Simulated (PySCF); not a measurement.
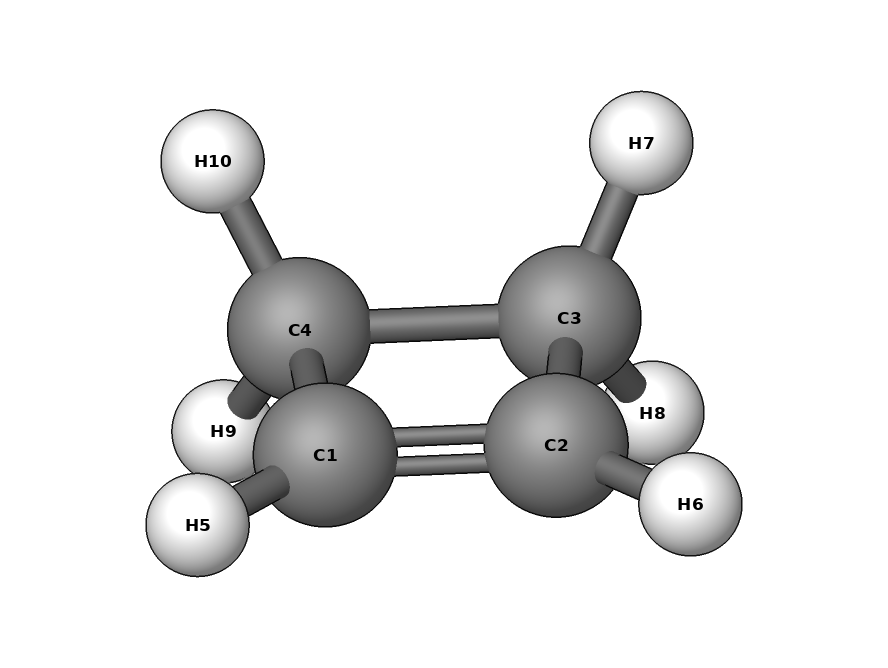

The questions are on ESP-fitted charges. Computed geometry: GFN2-xTB optimisation. No frequency run is at hand to confirm it as a minimum. Level of theory: PBE0/pcSseg-1, gas phase (PySCF 2.14.0).

List the ESP-fitted charges.

```
atom  value (e)
  C1      −0.16
  C2      −0.16
  C3      −0.08
  C4      −0.07
  H5       0.11
  H6       0.12
  H7       0.06
  H8       0.06
  H9       0.06
 H10       0.06
```

Cost: the PBE0/pcSseg-1 NMR shielding run behind this (10 atoms in its input) needed 5.2 s on one thread (processor not recorded).
